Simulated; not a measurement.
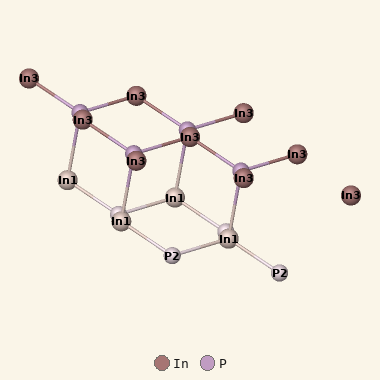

The system is a bilayer of two InP sheets of the honeycomb type (4 atoms in the cell); the picture shows the structure at the first grid point; the lower layer is drawn fainter. The upper layer of a bilayer is slid over the lower one; relaxed at each slide: the heights of all atoms; the origin of the map has P4 above In1. Places are given modulo a cell vector. The map is drawn in real space over the plane of the slide. The grid has 6 × 6 points; 10 points were computed and 26 follow by symmetry. All energies are given in mJ/m² relative to the lowest grid point. The relaxed layer distance jumps between some neighbouring points. Theory: DFT PBE+D3(BJ), scalar-relativistic, plane waves, PAW. Settings: cutoff 420 eV, k-mesh 9×9×1, gaussian smearing 0.05 eV, no spin polarisation.

Its coordinates:

```yaml
crystal:
  lattice:
    - [4.20248, 0.00000, 0.00000]
    - [-2.10124, 3.63946, 0.00000]
    - [0.00000, 0.00000, 18.50805]
  atoms:
    - { symbol: In, position: [0.33333, 0.66667, 0.27645] }
    - { symbol: P, position: [0.66666, 0.33335, 0.24314] }
    - { symbol: In, position: [0.00002, 0.00001, 0.46176] }
    - { symbol: P, position: [0.33333, 0.66667, 0.42880] }
```

Range: slide of the upper layer along the first cell vector from 0.000 to 0.833; slide of the upper layer along the second cell vector from 0.000 to 0.833.

What will the energy surface look like?

The lowest grid point is at (0/6, 0/6) of the cell vectors. The highest grid point, (2/6, 4/6) of the cell vectors, lies 399 mJ/m² above the lowest. Facing atoms of the upper layer at the lowest point: P above In; at the highest: P above P of a deeper plane. The relaxed distance between the facing planes is 2.82 Å at the lowest and 3.91 Å at the highest point.

| second ↓, first → | 0/6 | 1/6 | 2/6 | 3/6 | 4/6 | 5/6 |
| --- | --- | --- | --- | --- | --- | --- |
| 5/6 | 57 | 221 | 370 | 370 | 221 | 57 |
| 4/6 | 235 | 370 | 399 | 370 | 235 | 136 |
| 3/6 | 315 | 370 | 370 | 315 | 219 | 219 |
| 2/6 | 235 | 221 | 235 | 219 | 202 | 219 |
| 1/6 | 57 | 57 | 136 | 219 | 219 | 136 |
| 0/6 | 0 | 57 | 235 | 315 | 235 | 57 |

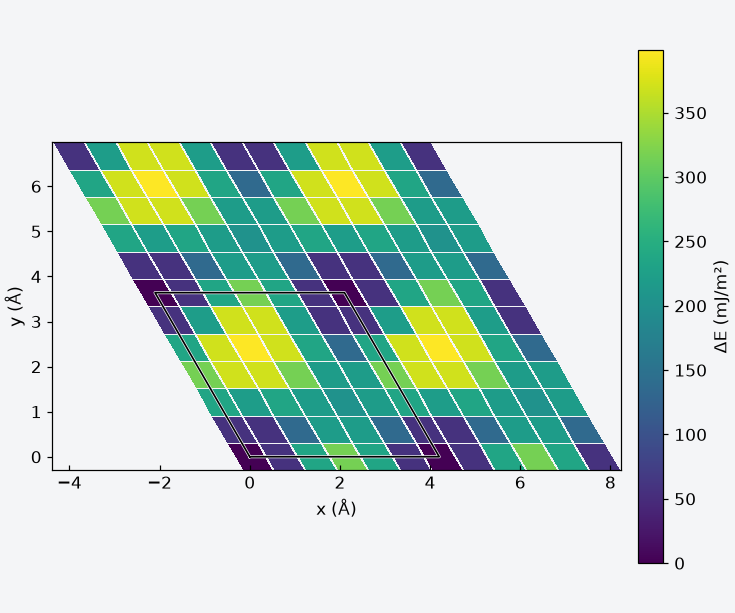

The picture shows one coloured cell a grid point, the outline of one cell of the 2 × 2 shown.

Each point was launched as `dft run input.yaml --threads 1 --pin off --max-ram 3072MiB --backend cpu --events-out ev --progress --plain --runs-dir out`. Time for the 10 points that were run: 16 min on 1 thread of Intel(R) Xeon(R) Platinum 8175M CPU @ 2.50GHz (Skylake/Cascade Lake), on a shared host.
